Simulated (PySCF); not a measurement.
System: C2H6BF3OSi (SMILES FC(F)(F)OBC[SiH3]).

```xyz
14

F     2.4007    0.8922    0.4463
C     2.0197   -0.3984    0.4126
F     3.1117   -1.1129    0.6937
F     1.1939   -0.5541    1.4658
O     1.5061   -0.7728   -0.7292
B     0.3770   -0.2442   -1.3218
C    -0.5420    0.8160   -0.6756
Si   -2.0157   -0.0565    0.2035
H     0.1668   -0.7433   -2.3578
H    -0.9880    1.4755   -1.4176
H    -0.0549    1.4417    0.0704
H    -2.7848   -0.8094   -0.7901
H    -2.8428    1.0144    0.7658
H    -1.5484   -0.9488    1.2617
```

Geometry: GFN2-xTB.

Method: PySCF, PBE0/pcSseg-1, SCF density, gas phase, non-relativistic.

Question: What will maps of the electron density and electron localisation function show?

Answer: C–O (1.31 Å): ρ is about 2.7 e/Å³ halfway; the ELF peaks at about 0.90 between the atoms; a polar covalent bond.
C–F (1.33 Å): ρ is about 2.4 e/Å³ halfway; the ELF peaks at about 0.85 between the atoms; a polar covalent bond.
B–O (1.38 Å): ρ is about 2 e/Å³ halfway; the ELF peaks at about 0.90 between the atoms, as expected for a polar covalent bond.
C–B (1.54 Å): the density is about 1.5 e/Å³ at the midpoint; the ELF peaks at about 0.95 between the atoms (a shared electron pair).

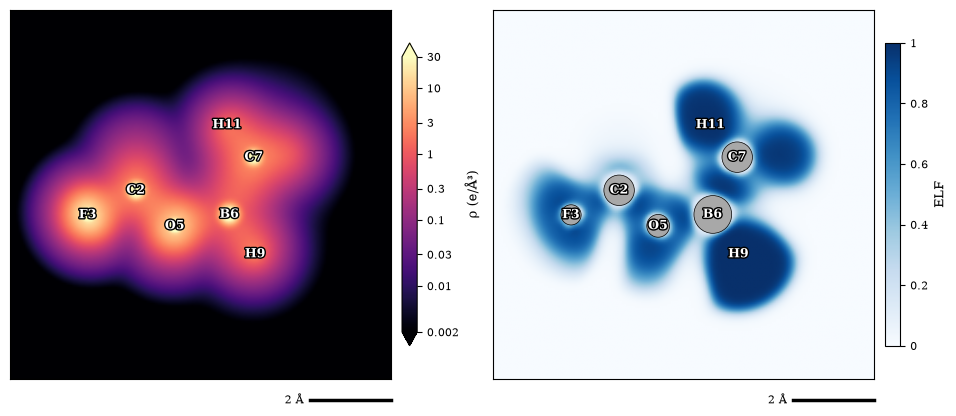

Computed electron density and electron localisation function on the plane of atoms F3, C2 and O5, in this order. Grey discs cover the atomic cores in the ELF map. 

Timing: the PBE0/pcSseg-1 NMR shielding run behind this (14 atoms in its input) took 27 s on one thread of Arm Neoverse V1, with a peak memory of 0.78 GiB. The host was shared with other jobs, which can slow a run.
